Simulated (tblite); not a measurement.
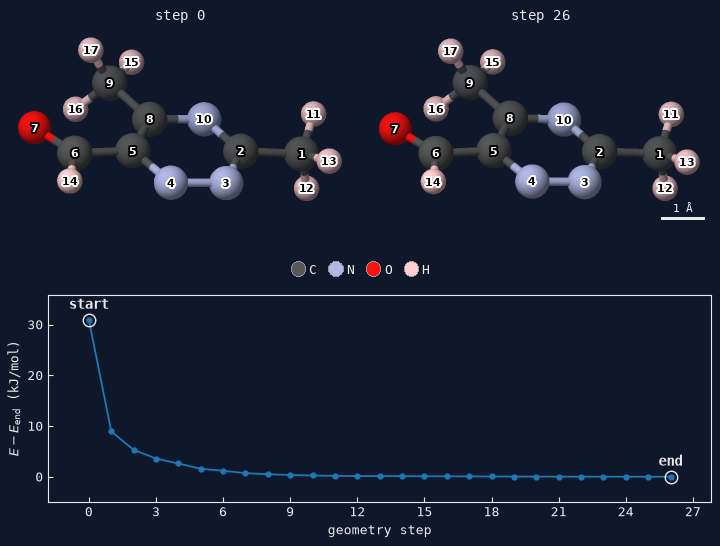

First and last geometry of a relaxation of C6H7N3O, with the history of the run. A ball-and-stick model, seen from a free direction.

Method: tblite, GFN2-xTB geometry optimisation, gas phase. 

### What do the curves and the structures tell?

It converged. The largest move after the best rigid fit is that of H14, 0.086 Å. By element the largest moves are H 0.086 Å, N 0.065 Å, C 0.050 Å, O 0.040 Å. Near-neighbour distances that change, for instance: N3–N4 1.374 → 1.292 Å, C5–C8 1.377 → 1.416 Å, C8–N10 1.354 → 1.324 Å, C2–N10 1.358 → 1.332 Å. Among the angles between lasting bonds that change: H15–C9–H16 107.0° → 110.3°, C5–C8–N10 121.5° → 118.4°, C5–C6–H14 114.8° → 111.9°. Over 26 geometry steps the energy falls by 30.9 kJ/mol.
